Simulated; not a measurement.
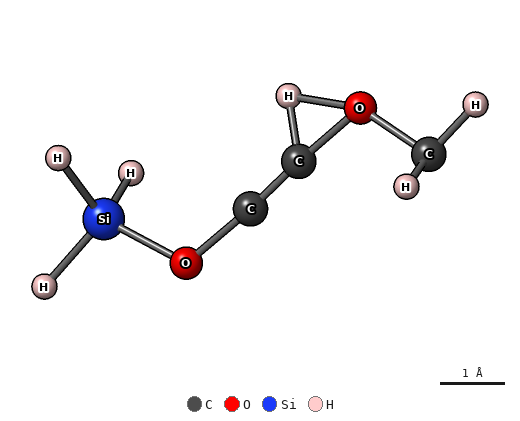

This is the input geometry for a relaxation of C3H6O2Si. The picture is a ball-and-stick view, seen at a tilt.

The run was meant to prepare an end point of a later path (hydrogen shift) calculation, from a guessed geometry; whether the relaxed structure still is that end point isn't judged here.

These are results of RKS BLYP-D4/def2-SVP, not measurements.

Input
```yaml
crystal:
  periodic: [false, false, false]
  atoms:
    - { symbol: C, position_ang: [2.7739, 0.2271, 0.9436] }
    - { symbol: O, position_ang: [1.413, 0.7095, 1.2676] }
    - { symbol: C, position_ang: [0.4907, 0.2204, 0.3983] }
    - { symbol: C, position_ang: [-0.2178, -0.2098, -0.3579] }
    - { symbol: O, position_ang: [-1.173, -0.7261, -1.2329] }
    - { symbol: Si, position_ang: [-2.7643, -0.2852, -0.9676] }
    - { symbol: H, position_ang: [0.06878, 0.9272, 1.1128] }
    - { symbol: H, position_ang: [2.8356, -0.803, 0.98] }
    - { symbol: H, position_ang: [3.4299, 0.7147, 1.6985] }
    - { symbol: H, position_ang: [-2.9276, 1.1741, -1.031] }
    - { symbol: H, position_ang: [-3.2286, -0.7718, 0.3886] }
    - { symbol: H, position_ang: [-3.5924, -0.9281, -1.9901] }
basis:
  gaussian: { orbitals: def2-SVP }
hamiltonian:
  xc: blyp
  dispersion: d4
relax:
  f_tol: 0.02
  max_steps: 50
```

Launched with:
```bash
dft run input.yaml --threads 2 --pin off --max-ram 3072MiB --backend cpu --events-out ev --progress --plain --runs-dir out
```

Q: Where does the relaxation end?

A: H9 moves most after the best rigid fit: 2.25 Å. By element the largest moves are H 2.25 Å, C 1.19 Å, O 0.81 Å, Si 0.58 Å. Some distances before and after: C1–C4 3.292 → 1.517 Å, O2–H7 1.371 → 2.201 Å, C1–C3 2.347 → 2.009 Å, C3–C4 1.122 → 1.359 Å. New bonds form, among them: C1–C4 (3.29 → 1.52 Å). Bond angles that change, for instance: O2–C3–C4 176.4° → 96.6°, O2–C3–H7 67.0° → 121.6°, C3–C4–O5 175.9° → 140.5°. Among other motions, torsion angles change about C1–O2 by about 60°. Over 29 accepted moves (31 points after the start) the energy falls by 8.569 eV. Largest force component: 14 eV/Å at the start, 0.012 eV/Å at the end. The line search rejected the trial steps at points 23, 24 of the run, counted from 0.

Final geometry:

```xyz
12

C     1.7546   -0.1497    0.4470
O     1.5408    0.7443    1.6134
C     0.1701    0.7874    1.2516
C     0.2692   -0.0229    0.1650
O    -0.5019   -0.5606   -0.8130
Si   -2.1849   -0.3174   -0.9147
H    -0.5592    1.3687    1.8289
H     2.1242   -1.1435    0.7719
H     2.4495    0.3116   -0.2838
H    -2.4835    1.1460   -1.0582
H    -2.8516   -0.8384    0.3243
H    -2.6190   -1.0765   -2.1226
```

After the run, drawn alike:

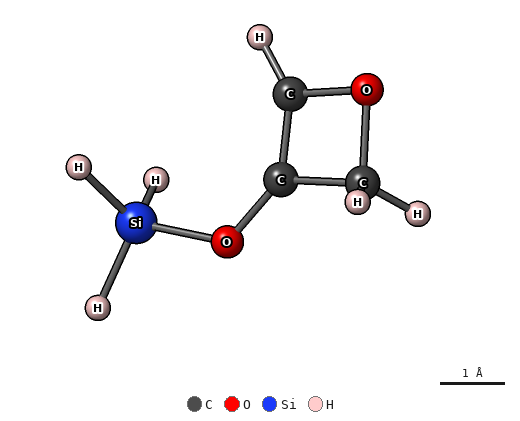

Run time: the BLYP-D4/def2-SVP relaxation behind this (12 atoms in its input) took 36 s of wall time on 2 threads of AMD EPYC 9R45 (Zen 5), with a peak memory of 0.26 GiB. The host was shared with other jobs. The program was a development build.
